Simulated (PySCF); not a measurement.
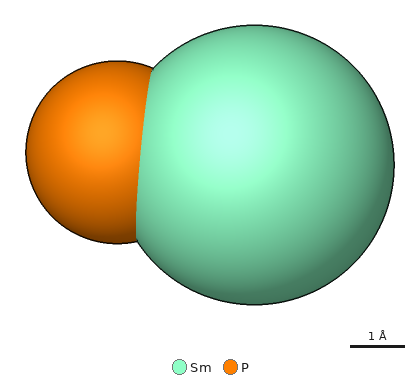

A diatomic species, drawn at its BLYP/x2c-SVPall (UKS) bond length. The species is neutral and a spin sextet. Singly occupied orbitals: δ↑ φ↑↑ σ↑ π↑. Program: PySCF 2.14.0; spin-free X2C-1e, Gaussian nucleus.

Give the equilibrium distance, the harmonic wavenumber and the dissociation energy to ground-configuration atoms with BLYP/x2c-SVPall (UKS); M06-L/x2c-SVPall (UKS); PBE/x2c-SVPall (UKS); PBE0/x2c-SVPall (UKS); r2SCAN/x2c-SVPall (UKS).

The species is SmP.

```json
{"level": "BLYP/x2c-SVPall (UKS)", "r_e (Å)": "2.562", "ω_e (cm⁻¹)": "266", "D_e (eV)": "1.83"}
{"level": "M06-L/x2c-SVPall (UKS)", "r_e (Å)": "2.487", "ω_e (cm⁻¹)": "259", "D_e (eV)": "1.93"}
{"level": "PBE/x2c-SVPall (UKS)", "r_e (Å)": "2.515", "ω_e (cm⁻¹)": "240", "D_e (eV)": "2.09"}
{"level": "PBE0/x2c-SVPall (UKS)", "r_e (Å)": "2.599", "ω_e (cm⁻¹)": "291", "D_e (eV)": "1.62"}
{"level": "r2SCAN/x2c-SVPall (UKS)", "r_e (Å)": "2.527", "ω_e (cm⁻¹)": "266", "D_e (eV)": "2.13"}
```

The run warned: the curve is not smooth near the minimum. The determinant isn't a pure spin state (⟨S²⟩ up to 9.93).
